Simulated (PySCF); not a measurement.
# C4H10GeO: what the fields show

```xyz
16

C     1.9897    0.6174    0.2261
O     1.1294    0.1940   -0.8000
C    -0.1444   -0.1550   -0.3329
Ge   -1.2469    1.3460    0.3255
C    -0.8086   -1.2673   -1.0864
C    -0.3122   -1.5101    0.3024
H     2.9382    0.8684   -0.2449
H     1.5889    1.5063    0.7342
H     2.1448   -0.1715    0.9710
H    -2.6948    1.0014    0.1813
H    -1.0270    1.6312    1.7837
H    -0.9708    2.6027   -0.4332
H    -0.2507   -1.7036   -1.9005
H    -1.8745   -1.2111   -1.2568
H    -1.0353   -1.6131    1.1005
H     0.5666   -2.1270    0.4185
```

Geometry: GFN2-xTB.

These are results of CAM-B3LYP/def2-SVPD, SCF density, gas phase (PySCF), not measurements.

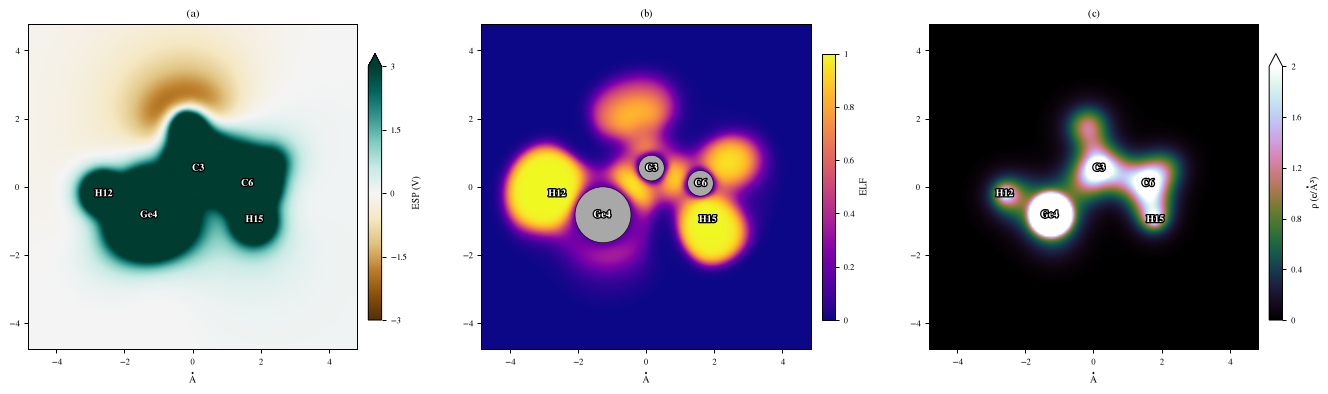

Figure 1. (a) molecular electrostatic potential; (b) electron localisation function; (c) total electron density on the plane of atoms C3, C6 and H15. Grey discs cover the atomic cores in the ELF map.

Q: What does the map show?

A: Atoms in the plane: C, Ge and H.
C–C (1.51 Å): ρ is about 1.6 e/Å³ halfway; the ELF peaks at about 0.90 between the atoms; a covalent bond.
C–Ge (1.98 Å): ρ is about 0.88 e/Å³ halfway; the ELF peaks at about 0.95 in the valence shell of C, 0.7 Å from its nucleus, and is about 0.75 at the midpoint.
C–H (1.08 Å): the density is about 2 e/Å³ at the midpoint; the ELF climbs to about 1 towards the hydrogen, as it does in any bond to H: a covalent bond by its length.
Ge–H (1.49 Å): the density is about 1.2 e/Å³ at the midpoint; the ELF climbs to about 1 towards the hydrogen.
The ELF also peaks beside O2, away from the bonds: lone-pair regions.
In this plane, outside the dense part of the molecule, the potential is most negative (−1.9 V) near O2, which lies off the plane.

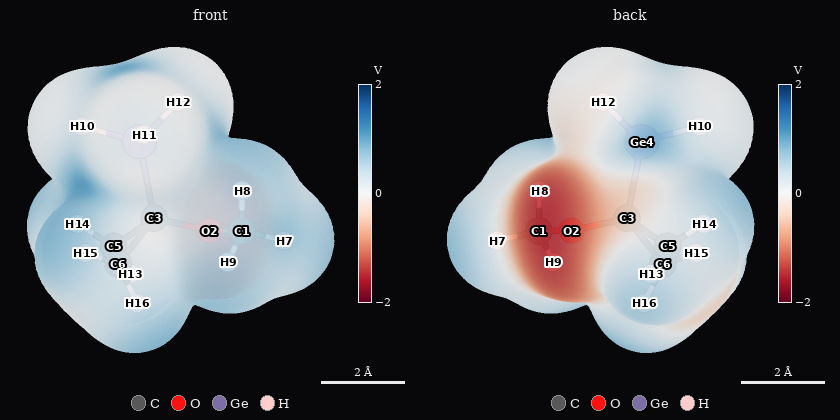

Figure 2. The electrostatic potential painted on the density surface at 0.002 e/bohr³, seen from the front and from behind; red is negative and blue positive.

Q: Where is the surface potential most negative and most positive?

A: The most negative region (about −1.5 V) lies over O2, the most positive (about +0.9 V) over Ge4. O2 is a likely acceptor of a hydrogen bond.

Timing: the TDDFT CAM-B3LYP/def2-SVPD run behind this (16 atoms in its input) took 2.5 min of wall time on one thread of Intel Xeon at 2.5 GHz, with a peak memory of 0.98 GiB. The host was shared, so the time is rough.
